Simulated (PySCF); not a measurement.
**Single-point calculation of GeH5 (charge −1)**

- system: GeH5, charge −1
- method: CCSDT/STO-6G, RHF (PySCF 2.14.0)

A bond length was changed on purpose from its optimised value.

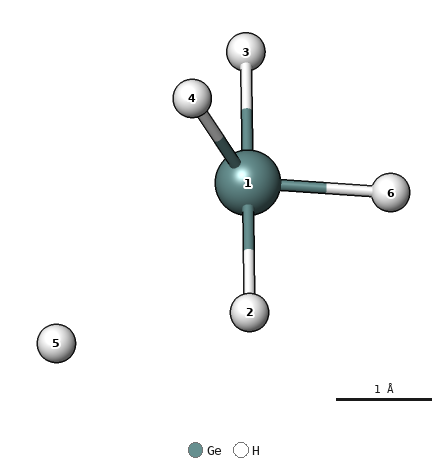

Figure 1. The input geometry (ball-and-stick view, seen at a tilt; atoms are numbered from 1 in the order of the input). Sticks mark near contacts. Bond lengths as drawn: Ge–H 1.51 to 1.78 Å.

Key numbers:

```json
{"quantity": "outcome", "value": "converged"}
{"quantity": "total energy", "value": "−2066.842569 hartree"}
{"quantity": "SCF energy", "value": "−2066.685367 hartree"}
{"quantity": "correlation energy", "value": "−0.157202 hartree"}
{"quantity": "basis functions", "value": "23"}
{"quantity": "T1 diagnostic", "value": "0.097"}
{"quantity": "HOMO of the SCF reference", "value": "3.95 eV"}
{"quantity": "LUMO of the SCF reference", "value": "10.14 eV"}
{"quantity": "hardware", "value": "1 thread of Arm Neoverse V1, 24 GiB of memory available, shared host"}
{"quantity": "wall time", "value": "2.5 s"}
{"quantity": "peak memory", "value": "0.12 GiB"}
```

Remarks:

The record of the run, not the program, notes: dipole of an ion depends on the origin; large T1 diagnostic.

Input (run.py):
```python
from pyscf import gto, cc

mol = gto.M(
    atom='''
Ge   0.920798  -1.567214   0.014438
H    0.897148  -1.571904   1.776538
H    0.942628  -1.556714  -1.767022
H    2.435528  -1.555174   0.023518
H   -0.767040   1.304120   0.000050
H    0.174088  -2.883944  -0.008282
''',
    basis='sto-6g',
    verbose=3,
    max_memory=1860,
    spin=0,
    charge=-1,
)

calc0 = mol.RHF()
calc0.conv_tol = 1e-10
calc0.kernel()
if not calc0.converged:
    calc0 = calc0.newton().run(calc0.mo_coeff, calc0.mo_occ)

mycc = cc.CCSDT(calc0, frozen=9)
mycc.kernel()
energy = mycc.e_tot
print('E = %.10f Eh' % energy)
```

Launch command:
```bash
OMP_NUM_THREADS=1 python run.py
```

The program's output:
```
converged SCF energy = -2066.68536658098
_make_eris_incore_RCCSDT

WARN: A large `blksize` is being used, which may cause large memory consumption
      for storing contraction intermediates. If memory is sufficient, consider using
      `pyscf.cc.rccsdt_highm.RCCSDT` instead.

RCCSDT converged
E(RCCSDT) = -2066.84256878297   E_corr = -0.1572022019919228
E_corr(same-spin) = -0.00338274768172537
E_corr(oppo-spin) = -0.153819454310197
E = -2066.8425687830 Eh
```

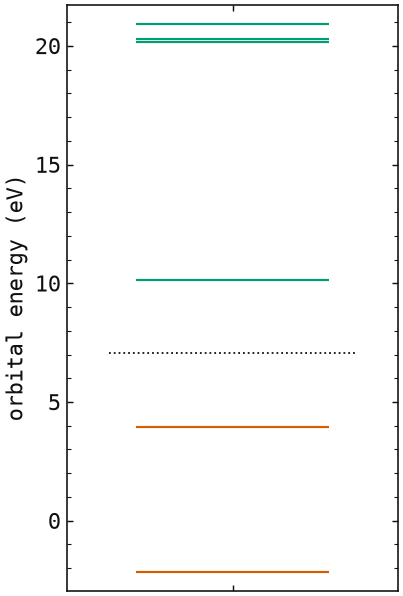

Figure 2. Orbital energies near the frontier (SCF reference); the dotted line parts filled from empty levels, and levels within 0.02 eV of each other stand side by side. Highest filled 3.95 eV, lowest empty 10.14 eV, 6.19 eV apart.
